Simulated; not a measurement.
# Dielectric response of SiC (10-10) films, part 5 of 5

Wanted: ε of wurtzite SiC (10-10) by finite fields on slabs, and the band edges against the vacuum where run.

Plane-wave DFT, r2SCAN, built-in PAW (set soft_1); PAW set soft_1 (the session's first sound run).

So far, gap on the k-mesh (eV): step 2 (relaxation, 12 atoms, units 3) 1.65; step 18 (atoms held, 24 atoms, units 6, field 0.05 V/Å) 1.74; step 19 (single point, 24 atoms, units 6, field -0.05 V/Å) 1.74; step 21 (relaxing in the field, 24 atoms, units 6, field 0.05 V/Å) 1.77; step 22 (relaxing in the field, 24 atoms, units 6, field -0.05 V/Å) 1.77.

### 26. Varying the input

This step: plane-wave DFT, r2SCAN, built-in PAW (set soft_1).

System of this step: SiC (10-10), 3 units. The cell holds 12 atoms: 6 Si and 6 C. Cell: a = 3.080 Å, b = 5.050 Å, c = 24.224 Å, α = 90.0°, β = 90.0°, γ = 90.0°. It derives from SiC (wurtzite SiC). Vacuum lies along c.

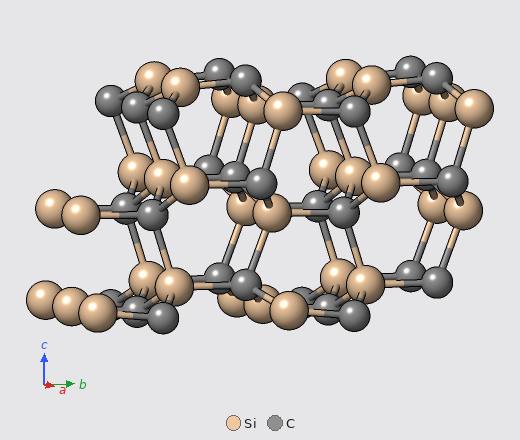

The cell of this step (silicon light orange, carbon grey). 2×2×1 cells are drawn. Some periodic images of atoms are drawn too.

A run with a changed input: it repeats the earlier run at 0.05 V/Å, 3 units with efield.dipole_correction from true to false.

Contents of input.yaml:

```yaml
crystal:
  lattice:
    - [3.08, 0.0, 0.0]
    - [0.0, 5.05, 0.0]
    - [0.0, 0.0, 24.2238359019]
  atoms:
    - { symbol: Si, position: [0.0, 0.023457406, 0.3821482778] }
    - { symbol: C, position: [0.0, 0.3640882974, 0.3757951338] }
    - { symbol: Si, position: [0.5, 0.4918159772, 0.405201152] }
    - { symbol: C, position: [0.5, 0.8653667909, 0.40655464] }
    - { symbol: Si, position: [0.5, 0.0029645242, 0.482868176] }
    - { symbol: C, position: [0.5, 0.3773070157, 0.4822130807] }
    - { symbol: Si, position: [0.0, 0.5029645142, 0.5171318335] }
    - { symbol: C, position: [0.0, 0.8773070068, 0.5177869109] }
    - { symbol: Si, position: [0.0, -0.0081840079, 0.5947988535] }
    - { symbol: C, position: [0.0, 0.3653667968, 0.5934453476] }
    - { symbol: Si, position: [0.5, 0.5234573845, 0.6178517308] }
    - { symbol: C, position: [0.5, 0.8640882943, 0.6242048635] }
kpoints:
  mp_grid: { grid: [8, 6, 1] }
hamiltonian:
  xc: r2scan
  pseudopotentials: { kind: paw, paw: { folder: soft_1 } }
scf:
  occupations: { method: fixed }
  convergence: { dr2_threshold: 1.0e-10 }
efield:
  axis: 3
  dipole_correction: false
  ramp_position: 0.9338
  ramp_width: 0.1324
  amplitude: 0.05
output:
  write_potential: true
  write_density: true
  volumetric_format: npy
```

The run is started by

```console
$ dft run input.yaml --threads 4 --pin off --max-ram 8192MiB --backend cpu --events-out ev --progress --plain --runs-dir out
```

Numbers of over 12 decimals in the logs are rounded to 6 here.

The log of the run:

```text
[...]
Crystal: 12 atoms, lattice volume = 376.778 Å³
Basis set: ecut = 500 eV, 9633 PW (Γ), exchange–correlation on 96×160×720 points (64 copies of the dense FFT grid, shifted against one another)
Bands: 36, of which v1, the nominal top of the filled ones, is band 24 counted from 1 (23 counted from 0)
Symmetry: 2 space group operations
k-points: 20 of 48 (time reversal used)
[...]
SCF iter   1: F=—  HF=-5353.785998 eV  |F-HF|=—  |Δ(HF+E_count)|=         —  Δρ=8.84e-2  dr2=4.10e1  dr2_τ=3.72e0  ethr=3.10e-3  p=0.000 e·Å  V_vac-E_F(+/−)=10.60/9.58 eV  ⟨swp⟩=5.6  Hψ=3914  notcnv=0  defer=194
[...]
SCF iter  14: F=-5342.950443 eV  HF=-5342.950443 eV  |F-HF|=4.37e-11  |Δ(HF+E_count)|=  4.55e-12  Δρ=8.61e-8  dr2=5.64e-11  dr2_τ=4.90e-12  ethr=1.00e-12  p=0.049 e·Å  V_vac-E_F(+/−)=5.99/5.06 eV  ⟨swp⟩=21.6  Hψ=5665  notcnv=0
SCF 1 converged in 14 iterations: F = -5342.950443 eV  dr2 = 5.64e-11
[...]
SCF converged after 14 iterations
Free energy (F): -5342.950443 eV
[...]
Internal energy: -5342.950443 eV  (E = F + TS)
E sigma→0 (E₀):  -5342.950443 eV
Fermi energy:    -0.532354 eV
Dipole field:    D = 0.023365 V/Å  (p = 0.048651 e·Å, saw-weighted)
Work function:   not extracted (applied field tilts the vacuum); planar V_es + V_field profile in the machine report
[...]
--- Band table (eV; the first three rows and the last of 20) ---
  k-point 0: bands = [... 20 lower, -1.3751, -1.2965, -0.9959, -0.5540, 2.1481, 2.4130, 2.9111, 3.5479, ... 8 higher]
  k-point 1: bands = [... 20 lower, -1.8073, -1.4117, -1.1367, -0.6873, 2.1174, 2.4337, 2.8349, 3.3143, ... 8 higher]
  k-point 2: bands = [... 20 lower, -2.0780, -1.4874, -1.4680, -0.8816, 1.9797, 2.2277, 3.0700, 3.2292, ... 8 higher]
  k-point 19: bands = [... 20 lower, -2.8625, -2.8588, -1.0595, -1.0085, 1.0951, 1.1459, 3.5277, 3.5399, ... 8 higher]
```

The job ended after 16 s (4 threads of Intel Xeon Platinum 8488C (Sapphire Rapids), shared host; peak memory 1.5 GiB).

```tsv
quantity	this run	earlier run	difference
dipole along the normal (e·Å)	0.04865	0.03316	0.015
gap on the k-mesh (eV)	1.627	1.636	-0.0085
```

With the dipole correction off, the periodic images add a field of their own to the typed one.

What moves beyond 0.01 in its unit (for the dipole 0.5 % and 5e-5 e·Å): dipole along the normal (+0.0155 e·Å).

These numbers are not those of the isolated slab.

### 27. The same run with other settings: kpoints.mp_grid.grid = [12, 9, 1]

Another changed input: it repeats the earlier run at 0.05 V/Å, 3 units with kpoints.mp_grid.grid from [8, 6, 1] to [12, 9, 1].

input.yaml, as its differences from that of step 26:

```diff
@@ -19,3 +19,3 @@
 kpoints:
-  mp_grid: { grid: [8, 6, 1] }
+  mp_grid: { grid: [12, 9, 1] }
 hamiltonian:
@@ -28,3 +28,3 @@
   axis: 3
-  dipole_correction: false
+  dipole_correction: true
   ramp_position: 0.9338
```

The log of the run:

```text
[...]
Crystal: 12 atoms, lattice volume = 376.778 Å³
Basis set: ecut = 500 eV, 9633 PW (Γ), exchange–correlation on 96×160×720 points (64 copies of the dense FFT grid, shifted against one another)
Bands: 36, of which v1, the nominal top of the filled ones, is band 24 counted from 1 (23 counted from 0)
Symmetry: 2 space group operations
k-points: 35 of 108 (time reversal used)
[...]
SCF iter   1: F=—  HF=-5353.786036 eV  |F-HF|=—  |Δ(HF+E_count)|=         —  Δρ=8.84e-2  dr2=4.10e1  dr2_τ=3.72e0  ethr=3.10e-3  p=0.000 e·Å  D=2.42e-13 V/Å  ΔV_dip=-0.00 eV  dr2_dipole=3.74e-3  V_vac-E_F(+/−)=10.62/9.60 eV  ⟨swp⟩=5.6  Hψ=6864  notcnv=0  defer=345
[...]
SCF iter  14: F=-5342.950749 eV  HF=-5342.950749 eV  |F-HF|=4.91e-11  |Δ(HF+E_count)|=  5.34e-10  Δρ=1.32e-7  dr2=5.49e-11  dr2_τ=2.48e-12  ethr=1.00e-12  p=0.033 e·Å  D=1.59e-2 V/Å  ΔV_dip=-0.39 eV  dr2_dipole=7.40e-14  V_vac-E_F(+/−)=5.83/5.20 eV  ⟨swp⟩=22.3  Hψ=9896  notcnv=0
SCF 1 converged in 14 iterations: F = -5342.950749 eV  dr2 = 5.49e-11
[...]
SCF converged after 14 iterations
[...]
Free energy (F): -5342.950749 eV
[...]
Internal energy: -5342.950749 eV  (E = F + TS)
E sigma→0 (E₀):  -5342.950749 eV
Fermi energy:    -0.519663 eV
Dipole field:    D = 0.015924 V/Å  (p = 0.033158 e·Å, saw-weighted, corrected)
Work function:   not extracted (applied field tilts the vacuum); planar V_es + V_field profile in the machine report
[...]
--- Band table (eV; the first three rows and the last of 35) ---
  k-point 0: bands = [... 20 lower, -1.3752, -1.2961, -0.9960, -0.5544, 2.1503, 2.4115, 2.9109, 3.5481, ... 8 higher]
  k-point 1: bands = [... 20 lower, -1.6242, -1.3421, -1.0603, -0.6289, 2.1447, 2.4310, 2.8625, 3.4204, ... 8 higher]
  k-point 2: bands = [... 20 lower, -1.9096, -1.4956, -1.2374, -0.7473, 2.0736, 2.3931, 2.8565, 3.2322, ... 8 higher]
  k-point 34: bands = [... 20 lower, -2.8087, -2.8042, -1.0740, -1.0392, 1.1101, 1.1445, 3.5462, 3.5529, ... 8 higher]
```

It took 26 s on 4 threads; peak memory 1.7 GiB.

Numbers from this step:

```
gap on the k-mesh       : 1.630 eV
dipole along the normal : 0.03316 e·Å
```

```tsv
quantity	this run	earlier run	difference
dipole along the normal (e·Å)	0.03316	0.03316	1.8e-6
gap on the k-mesh (eV)	1.630	1.636	-0.0062
```

Nothing in the table moves by 0.01 in its unit (for the dipole 0.5 % and 5e-5 e·Å).

### 28. Summary of results

| Property | Result |
| --- | --- |
| electronic ε from the thickness series | 6.36 |
| static ε from the thickness series | 9.72 |
| local electronic ε, middle of 6 units | 6.64 |

In words: The films give an electronic ε of 6.36 and a static ε of 9.72. The slope of the series and the field inside the thickest film give 6.36 and 6.64, in agreement. Ions raise ε from 6.36 to 9.72. The static value rests on two thicknesses alone. The in-plane lattice constants are held at typed bulk values. Semilocal functionals tend to overestimate the electronic ε a little.

[Logs are printed without paths, hosts, clocks, repeated set-up lines and the standing remarks that a program may print on its own settings, such as how far it seeks lower states.]

[Hosts, paths, dates, database ids (printed as entryN), source tags and the programs' standing remarks are cut or masked in the printed files.]

[Maps of the electrostatic potential energy from the program leave out the sawtooth potential of an applied field or a dipole correction, so their vacuum need not be flat; planar profiles and work functions include it.]
